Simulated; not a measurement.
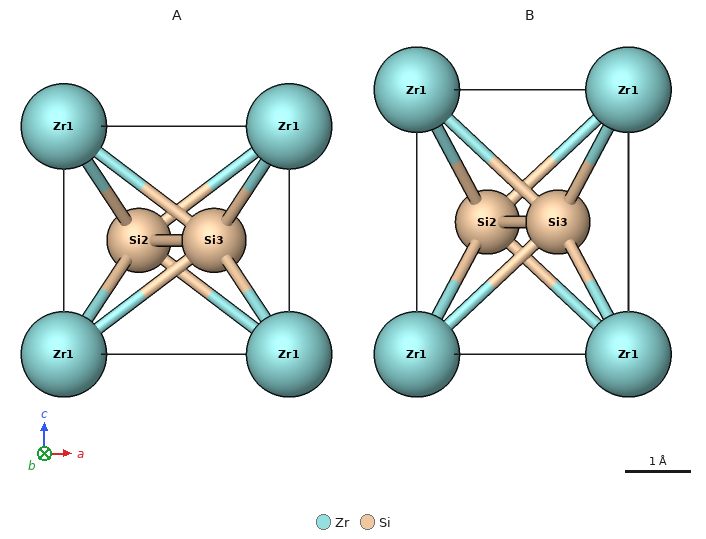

Two geometries of a crystal of ZrSi2 (built on the AlB2 type), drawn at one scale. One is the start of a relaxation, the other its converged end. Style: ball-and-stick. Shown: the cell of the calculation, along the b axis.

Computed with DFT PBE, scalar-relativistic, plane waves, PAW. (plane-wave cutoff 420 eV; k-point mesh 10 × 10 × 8; occupations gaussian; smearing width 0.05 eV; no spin polarisation; cell and atoms relaxed; force threshold 0.01 eV/Å; at most 60 steps)

Question: Which one is relaxed?

Answer: Structure A is the relaxed one. The energy falls by 201 meV per atom in 7 accepted moves (9 points after the start). All forces vanish by symmetry, so only the cell relaxes. The pressure goes from 2.72 to 0.00 GPa. At 2 points the geometry stayed and the basis and grid were re-selected for the new cell (energy shift of 0.5 meV per atom at most each time). No atom moves by more than 0.005 Å relative to the cell. Cell: a = b 3.800 → 4.044 Å (+6.4 %), c 4.114 → 3.545 Å (−13.8 %). Volume −2.4 %. Some distances before and after: Si2–Si3 2.194 → 2.335 Å, Zr1–Si2 3.008 → 2.931 Å. The space group stays P6/mmm (No. 191).

Timing: the PBE cell relaxation behind this (3 atoms in its input) took 14 s (wall time) on 2 threads of Arm Neoverse V2, with a peak memory of 0.36 GiB. The command was `dft run input.yaml --threads 2 --pin off --max-ram 2662MiB --backend cpu --events-out ev --progress --plain --runs-dir out`. The host was shared, and the program was a development build.
